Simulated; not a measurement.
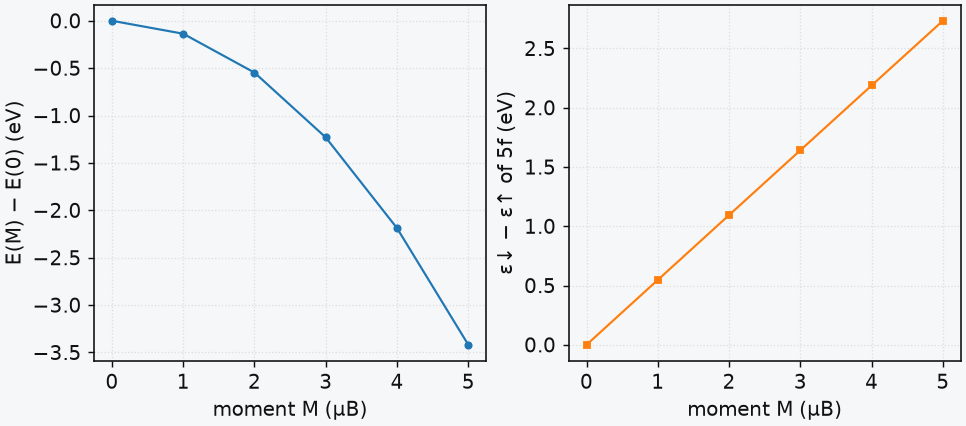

For Bk in [Rn] 5f9 7s2, the spin moment of the 5f shell is fixed at a series of values. Theory: scalar-relativistic Kohn-Sham, PBE, spin-polarised, spherical densities, finite nucleus (computed with the in-house radial solver). The plot shows the energy and the exchange splitting.

Describe both curves.

Answer. The energy falls with the moment, to −3.42 eV at M = 5 μB, the largest moment run, in line with Hund's first rule (at fractional spins the functional's fractional-spin error adds to the fall). A fit E = −I M²/4 gives an exchange integral I of about 0.55 eV, and the exchange splitting grows nearly in proportion to M, to 2.73 eV (0.55 eV per μB).

Run times: 6 timed runs behind this needed 0.45 to 0.47 s of wall time each (median 0.47 s), on one thread (processor not recorded).
